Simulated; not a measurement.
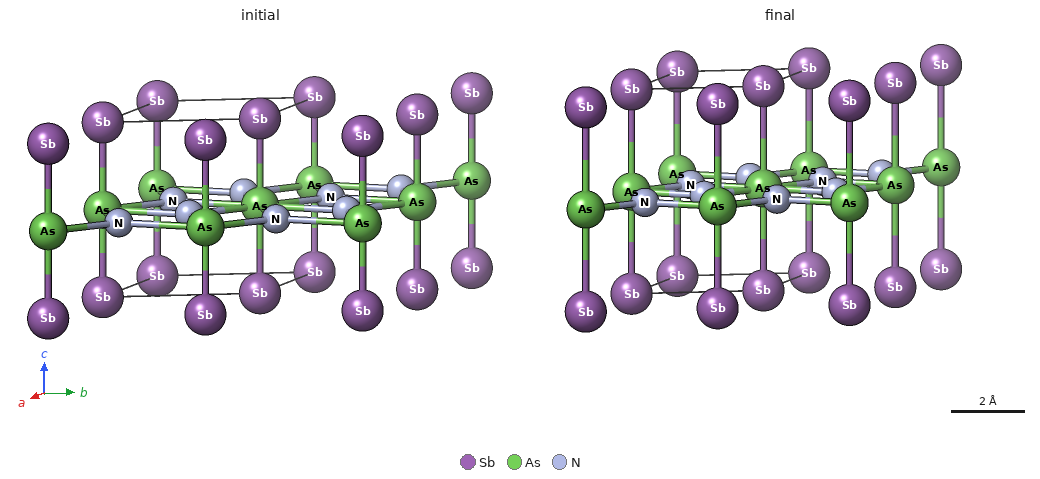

The structure of crystalline SbAsN₂ (a generated structure, set up in P6/mmm) (coarse preliminary run) before (left) and after (right) a relaxation, at one scale.

Style: ball-and-stick. Shown: the cell of the calculation, repeated 2 × 2 × 1 with one cell outlined, slightly off an axis.

Theory: DFT PBE, scalar-relativistic, plane waves, PAW. Set-up: plane-wave cutoff 420 eV; k-point mesh 6 × 6 × 4; occupations gaussian; smearing width 0.1 eV; no spin polarisation; cell and atoms relaxed; force threshold 0.04 eV/Å; at most 70 steps.

Summarise the run.

After 7 accepted moves (9 points after the start) the energy has fallen by 672 meV per atom. All forces vanish by symmetry, so only the cell relaxes. The pressure goes from −4.11 to 0.06 GPa. The SCF was repeated twice at an unchanged geometry on a basis and grid sized afresh for the cell, which shifted the energy by 8.6 meV per atom at most. The atoms keep their places relative to the cell (all moves are under 0.005 Å). The volume changes by −17.8 %, with a = b 4.404 → 3.694 Å (−16.1 %), c 4.869 → 5.691 Å (+16.9 %). Near-neighbour distances that change, for instance: As–Sb 2.434 → 2.846 Å, As–N 2.543 → 2.133 Å. The space group stays P6/mmm (No. 191).

Run time: the PBE cell relaxation behind this (4 atoms in its input) took 36 s of wall time on one thread of Intel Xeon at 2.7 GHz, with a peak memory of 0.41 GiB. Command: `dft run input.yaml --threads 1 --pin off --max-ram 2560MiB --backend cpu --events-out ev --progress --plain --runs-dir out`. The host was shared with other jobs. The program was a development build.
